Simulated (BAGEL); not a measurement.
# COF3 (SMILES [O]C(F)(F)F) at ROHF/def2-SVPD (density fitting with qzvpp-jkfit)

Aim: the vertical doublet–quartet gap of COF3 at ROHF/def2-SVPD (density fitting with qzvpp-jkfit), from 2 runs. 

The results are computed with BAGEL 1.2.2.

2 further runs of the same task are left out: 2 that didn't finish.

## Step 1: The molecule

The species is COF3 (5 atoms), meant as a doublet with charge 0. As SMILES, `[O]C(F)(F)F`. The shape is that of a GFN2-xTB optimisation.

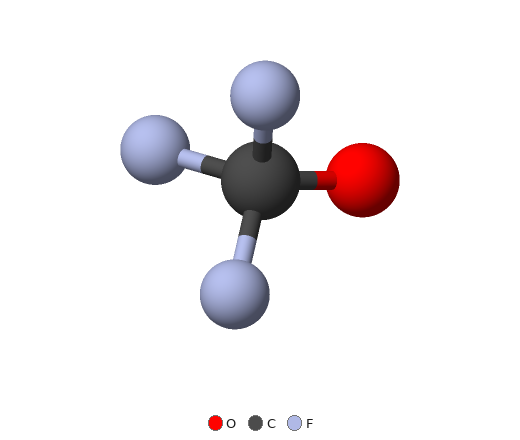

The structure, seen from a chosen angle (oxygen red, carbon dark grey, fluorine light blue).

## Step 2: A single-point energy at ROHF/def2-SVPD (density fitting with qzvpp-jkfit)

Contents of hf.json:

```json
{ "bagel": [

{
  "title": "molecule",
  "basis": "def2-svpd.json",
  "df_basis": "qzvpp-jkfit",
  "angstrom": "true",
  "geometry": [
    { "atom": "O", "xyz": [      -0.853800,       0.119230,       1.020560 ] },
    { "atom": "C", "xyz": [      -0.055290,       0.005440,       0.045550 ] },
    { "atom": "F", "xyz": [       1.153020,      -0.503760,       0.436540 ] },
    { "atom": "F", "xyz": [      -0.479920,      -0.807890,      -0.944710 ] },
    { "atom": "F", "xyz": [       0.235990,       1.186970,      -0.557940 ] }
  ]
},

{
  "title": "rohf",
  "nopen": 1
},

{
  "title": "print",
  "file": "orbitals.molden",
  "orbitals": "true"
}

]}
```

The basis set def2-SVPD is read from a file made from the Basis Set Exchange's data (not shown).

Started as:

```console
$ BAGEL_NUM_THREADS=1 BAGEL hf.json > hf.out
```

What it wrote:

```text
* using 1 threads per process

  ===============================================================
  ===============================================================

  *** Geometry ***

  { "atom" : "O", "xyz" : [     -1.613448,      0.225312,      1.928579 ] },
  { "atom" : "C", "xyz" : [     -0.104483,      0.010280,      0.086077 ] },
  { "atom" : "F", "xyz" : [      2.178892,     -0.951968,      0.824941 ] },
  { "atom" : "F", "xyz" : [     -0.906917,     -1.526691,     -1.785243 ] },
  { "atom" : "F", "xyz" : [      0.445956,      2.243048,     -1.054354 ] },

  Number of auxiliary basis functions:      383

  Since a DF basis is specified, we compute 2- and 3-index integrals:
    o Being stored without compression. Storage requirement is 0.038 GB

  Number of basis functions:      112
  Number of electrons      :       41

    * METHOD: MOLECULE                             0.17

  *** Open-shell HF ***

  === Nuclear Repulsion ===
   194.8003603351

      * DIIS with orbital gradients will be used.

  === ROHF iteration (def2-svpd.json) ===
      0       -410.29351260          0.04736289           0.12
      1       -410.53533347          0.03414804           0.12
      2       -410.62538082          0.02051189           0.12
      3       -410.68181711          0.00113735           0.12
      4       -410.68233859          0.00033819           0.12
      5       -410.68244016          0.00011774           0.12
      6       -410.68245355          0.00002853           0.12
      7       -410.68245919          0.00001422           0.12
      8       -410.68245919          0.00000498           0.13
      9       -410.68245930          0.00000297           0.13
     10       -410.68245925          0.00000188           0.12
     11       -410.68245922          0.00000094           0.12
     12       -410.68245924          0.00000041           0.12
     13       -410.68245926          0.00000023           0.12
     14       -410.68245926          0.00000016           0.12
     15       -410.68245926          0.00000015           0.12
     16       -410.68245926          0.00000014           0.12
     17       -410.68245926          0.00000014           0.12
     18       -410.68245926          0.00000014           0.12
     19       -410.68245926          0.00000014           0.12
     20       -410.68245926          0.00000014           0.12
     21       -410.68245926          0.00000016           0.12
     22       -410.68245926          0.00000017           0.13
     23       -410.68245926          0.00000016           0.12
     24       -410.68245926          0.00000016           0.13
     25       -410.68245926          0.00000014           0.12
     26       -410.68245926          0.00000016           0.12
     27       -410.68245926          0.00000019           0.12
     28       -410.68245926          0.00000017           0.12
     29       -410.68245926          0.00000011           0.13
     30       -410.68245926          0.00000015           0.12
     31       -410.68245926          0.00000013           0.13
     32       -410.68245926          0.00000011           0.12
     33       -410.68245926          0.00000016           0.12
     34       -410.68245927          0.00000006           0.13
     35       -410.68245927          0.00000006           0.12
     36       -410.68245927          0.00000006           0.12
     37       -410.68245927          0.00000005           0.12
     38       -410.68245927          0.00000004           0.13
     39       -410.68245927          0.00000001           0.12
     40       -410.68245927          0.00000003           0.13
     41       -410.68245927          0.00000001           0.12
    * SCF iteration converged.

    * S^2 (ROHF) is 0.7500

    * Permanent dipole moment:
           (    0.259893,    -0.030610,    -0.280815) a.u.

    * METHOD: ROHF                                 5.24

    * METHOD: PRINT                                0.03

  ===============================================================
```

It took 5.7 s on 1 thread of Arm Neoverse V1, shared host; peak memory 0.12 GiB.

## Step 3: The quartet

Contents of input.json:

```json
{ "bagel" : [

{
  "title" : "molecule",
  "basis" : "def2-svpd.json",
  "df_basis" : "qzvpp-jkfit",
  "angstrom" : true,
  "geometry" : [
    { "atom" : "O", "xyz" : [      -0.853800,       0.119230,       1.020560 ] },
    { "atom" : "C", "xyz" : [      -0.055290,       0.005440,       0.045550 ] },
    { "atom" : "F", "xyz" : [       1.153020,      -0.503760,       0.436540 ] },
    { "atom" : "F", "xyz" : [      -0.479920,      -0.807890,      -0.944710 ] },
    { "atom" : "F", "xyz" : [       0.235990,       1.186970,      -0.557940 ] }
  ]
},

{
  "title" : "rohf",
  "nopen" : 3
},

{
  "title" : "print",
  "file" : "orbitals.molden",
  "orbitals" : true
}

]}
```

The basis set def2-SVPD is read from a file made from the Basis Set Exchange's data (not shown).

Started as:

```console
$ BAGEL_NUM_THREADS=1 BAGEL input.json > input.out
```

What it wrote:

```text
* using 1 threads per process

  ===============================================================
  ===============================================================

  *** Geometry ***

  { "atom" : "O", "xyz" : [     -1.613448,      0.225312,      1.928579 ] },
  { "atom" : "C", "xyz" : [     -0.104483,      0.010280,      0.086077 ] },
  { "atom" : "F", "xyz" : [      2.178892,     -0.951968,      0.824941 ] },
  { "atom" : "F", "xyz" : [     -0.906917,     -1.526691,     -1.785243 ] },
  { "atom" : "F", "xyz" : [      0.445956,      2.243048,     -1.054354 ] },

  Number of auxiliary basis functions:      383

  Since a DF basis is specified, we compute 2- and 3-index integrals:
    o Being stored without compression. Storage requirement is 0.038 GB

  Number of basis functions:      112
  Number of electrons      :       41

    * METHOD: MOLECULE                             0.17

  *** Open-shell HF ***

  === Nuclear Repulsion ===
   194.8003603351

      * DIIS with orbital gradients will be used.

  === ROHF iteration (def2-svpd.json) ===
      0       -409.64479129          0.05300989           0.12
      1       -409.69322324          0.05947268           0.12
      2       -409.88279642          0.04549060           0.12
      3       -410.24755526          0.00391484           0.12
      4       -410.27008471          0.00209573           0.12
      5       -410.27743767          0.00109350           0.12
      6       -410.27956469          0.00051217           0.12
      7       -410.28009442          0.00019534           0.12
      8       -410.28021223          0.00008786           0.12
      9       -410.28024769          0.00003845           0.12
     10       -410.28026025          0.00001914           0.12
     11       -410.28026325          0.00000830           0.12
     12       -410.28026690          0.00000501           0.12
     13       -410.28026764          0.00000384           0.12
     14       -410.28026810          0.00000286           0.12
     15       -410.28026811          0.00000171           0.12
     16       -410.28026822          0.00000094           0.12
     17       -410.28026817          0.00000050           0.13
     18       -410.28026813          0.00000029           0.12
     19       -410.28026813          0.00000016           0.12
     20       -410.28026813          0.00000008           0.13
     21       -410.28026814          0.00000004           0.12
     22       -410.28026814          0.00000003           0.13
     23       -410.28026815          0.00000002           0.12
     24       -410.28026815          0.00000002           0.13
     25       -410.28026815          0.00000001           0.12
     26       -410.28026815          0.00000001           0.12
    * SCF iteration converged.

    * S^2 (ROHF) is 3.7500

    * Permanent dipole moment:
           (   -0.895858,     0.106701,     0.892212) a.u.

    * METHOD: ROHF                                 3.43

    * METHOD: PRINT                                0.03

  ===============================================================
```

Run time: 3.9 s. Hardware: 1 thread of Arm Neoverse V1, shared host; peak memory 0.12 GiB.

## Step 4: Summary of results

Level: ROHF/def2-SVPD (density fitting with qzvpp-jkfit).

| quantity | value |
| --- | --- |
| doublet: total energy | -410.68246 Eh |
| doublet: dipole moment | 0.98 D |
| doublet: ⟨S²⟩ | 0.750 |
| quartet: total energy | -410.28027 Eh |
| quartet: dipole moment | 3.23 D |
| quartet: ⟨S²⟩ | 3.750 |
| vertical energy of the quartet above the doublet | 10.944 eV |

**Reading.** At this shape the quartet lies 10.94 eV (252 kcal/mol) above the doublet.
